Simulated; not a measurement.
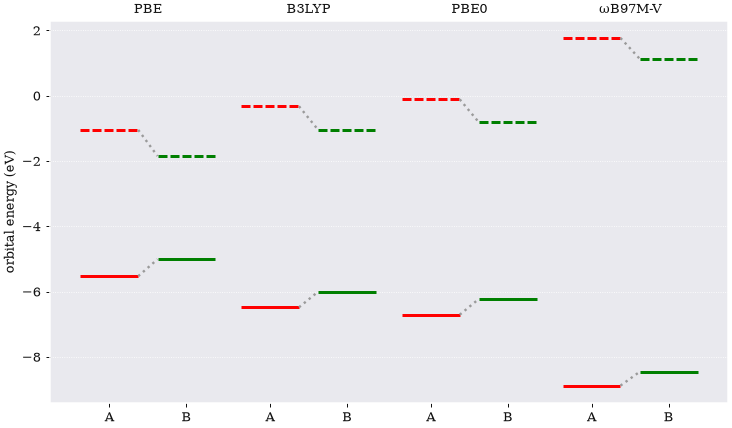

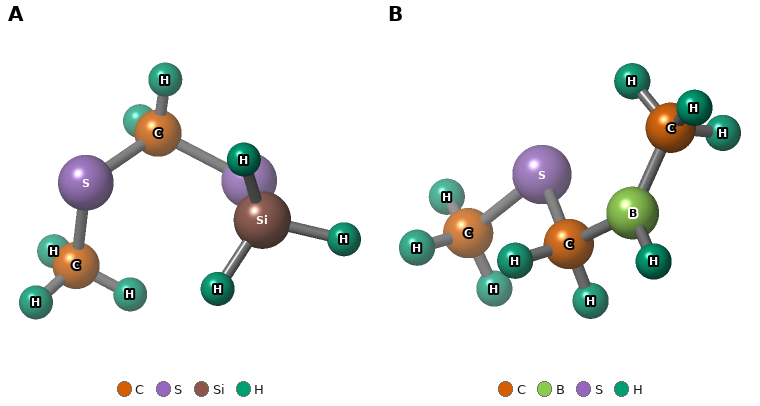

One change: A, C₂H₈S₂Si (SMILES CSCS[SiH3]), becomes B, C₃H₉BS (SMILES CBCSC). SiH₃S (bound through S) on C is replaced by CH₄B (bound through B). HOMO (solid) and LUMO (dashed) computed in def2-TZVPP at PBE0-D4/def2-TZVP geometries, both minima by their frequencies, gas phase. Empty levels above zero depend strongly on the basis.

What does the change do to HOMO and LUMO?

PBE: the HOMO rises by 0.52 eV, the LUMO falls by 0.80 eV, and the separation goes from 4.48 to 3.16 eV. B3LYP: the HOMO rises by 0.48 eV, the LUMO falls by 0.73 eV, and the separation goes from 6.16 to 4.95 eV. PBE0: the HOMO rises by 0.49 eV, the LUMO falls by 0.71 eV, and the separation goes from 6.60 to 5.40 eV. ωB97M-V: the HOMO rises by 0.43 eV, the LUMO falls by 0.64 eV, and the separation goes from 10.65 to 9.58 eV.

Do the functionals agree on the effect?

They agree on the direction for both levels; the HOMO shift lies between 0.43 and 0.52 eV and the LUMO shift between −0.80 and −0.64 eV, while the separations themselves differ by up to 6.4 eV between functionals.

Known limits of this run: one conformer of each flexible molecule.
